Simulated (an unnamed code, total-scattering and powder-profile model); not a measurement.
# Mn₄P: what the settings do to G(r)

Space group R-3m (no. 166), a = 2.5570 Å, c = 28.7220 Å.

```csv
site,atom,x,y,z
6c,Mn,2/3,1/3,0.7305
6c,Mn,0,0,0.7982
3a,P,0,0,0
```

A made-up structure: cell and coordinates come from a PBE relaxation of a made-up starting structure.

G(r) = 4πr[ρ(r) − ρ₀] is calculated in real space: each pair gives a Gaussian of variance (Ui + Uj)(1 − δ₂/r² + Qbroad²r²) and weight bi bj/⟨b⟩², damped by exp(−(Qdamp r)²/2) and cut at Qmax. Base settings: neutron weights, Uiso Mn 0.0047, P 0.005 Å², Qmax 40 Å⁻¹, Qdamp 0.02 Å⁻¹, Qbroad 0.017 Å⁻¹, δ₂ 2 Å², r up to 8.0 Å.

Maxima of clear prominence from the shortest distance on (24 at most), r in Å (G in Å⁻²): 2.54 (59.4), 3.60 (3.8), 4.43 (30.7), 5.10 (16.8), 5.66 (3.3), 6.15 (1.0), 6.76 (31.2), 7.13 (0.8), 7.63 (14.2).

Change: Qmax to 16.

Maxima: 2.55 (48.6), 3.06 (-0.4), 3.66 (0.7), 4.43 (25.9), 5.11 (15.8), 5.66 (3.2), 6.11 (-1.0), 6.76 (27.2), 7.62 (15.3). Against the base, the maximum nearest 2.54 Å goes from 59.4 to 48.6 Å⁻² (shells may merge or split there), the r.m.s. of G beyond 5.6 Å goes from 10.97 to 10.82, the largest change of G is -9.6 Å⁻², at 2.5 Å and the ripple well below the shortest distance goes from 0.01 to 2.22. Qmax sets the resolution: a lower cut widens all peaks alike and adds ripples of period 2π/Qmax.

Change: Qmax removed.

Maxima: 2.54 (59.4), 3.60 (3.8), 4.43 (30.8), 5.10 (16.8), 5.66 (3.3), 6.15 (1.0), 6.76 (31.2), 7.12 (0.8), 7.63 (14.2). Against the base, the maximum nearest 2.54 Å goes from 59.4 to 59.4 Å⁻² (shells may merge or split there), the r.m.s. of G beyond 5.6 Å goes from 10.97 to 10.97 and the largest change of G is -0.1 Å⁻², at 2.5 Å. Qmax sets the resolution: a lower cut widens all peaks alike and adds ripples of period 2π/Qmax.

Change: Qdamp to 0.005.

Maxima: 2.54 (59.5), 3.60 (3.8), 4.43 (30.9), 5.10 (16.9), 5.66 (3.3), 6.15 (1.0), 6.76 (31.4), 7.13 (0.8), 7.63 (14.3). Against the base, the maximum nearest 2.54 Å goes from 59.4 to 59.5 Å⁻² (shells may merge or split there), the r.m.s. of G beyond 5.6 Å goes from 10.97 to 11.07 and the largest change of G is +0.2 Å⁻², at 6.8 Å. Qdamp scales G by exp(−(Qdamp r)²/2), so it lowers the near peaks least.

Change: δ₂ to 0.

Maxima: 2.54 (49.2), 3.61 (2.6), 4.43 (28.6), 5.10 (16.1), 5.66 (3.0), 6.15 (0.7), 6.76 (30.3), 7.12 (0.4), 7.63 (13.8). Against the base, the maximum nearest 2.54 Å goes from 59.4 to 49.2 Å⁻² (shells may merge or split there), the r.m.s. of G beyond 5.6 Å goes from 10.97 to 10.76 and the largest change of G is -9.3 Å⁻², at 2.5 Å. δ₂ narrows mostly the nearest peaks, as correlated motion does.

**Question.** One more setting was changed from the base, and the maxima became 2.52 (14.5), 3.53 (2.8), 4.37 (11.8), 5.09 (-0.2), 5.62 (6.1), 6.21 (1.3), 6.72 (9.0), 7.63 (5.6). Which, and how?

Against the base, the maximum nearest 2.54 Å goes from 59.4 to 14.5 Å⁻² (shells may merge or split there), the r.m.s. of G beyond 5.6 Å goes from 10.97 to 3.65 and the largest change of G is -39.1 Å⁻², at 2.5 Å. The change: the radiation to x-rays. Distances stay, weights change with bi bj. Mn scatters neutrons with a negative length, so pairs with the other elements lower G in the neutron run, where the deepest near point is -19.2 Å⁻² at 2.29 Å.

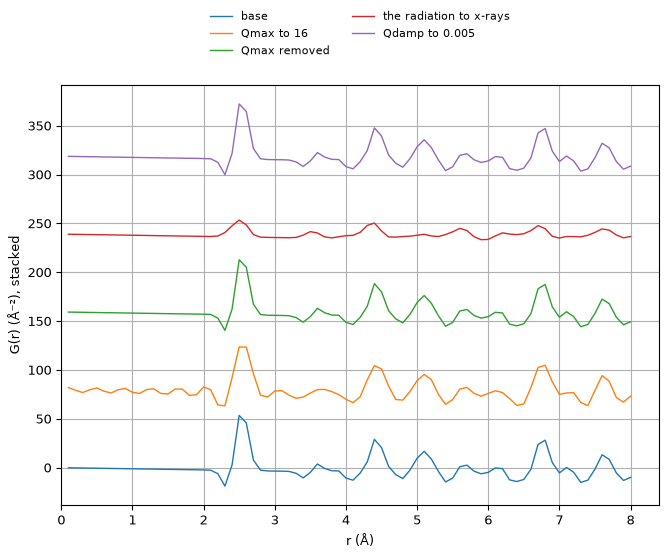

Measured cost of a run of the study that this comes from (unnamed code, cell relaxation, PBE, spin-polarised, Mn4P, 5 atoms, k-mesh 11×11×11, cutoff 420 eV): 5.7 min on 4 threads of Arm Neoverse V1, shared host.

[Logs are printed without paths, hosts, clocks, repeated set-up lines and the standing remarks that a program may print on its own settings, such as how far it seeks lower states.]

[A formula made up here can match a known compound.]
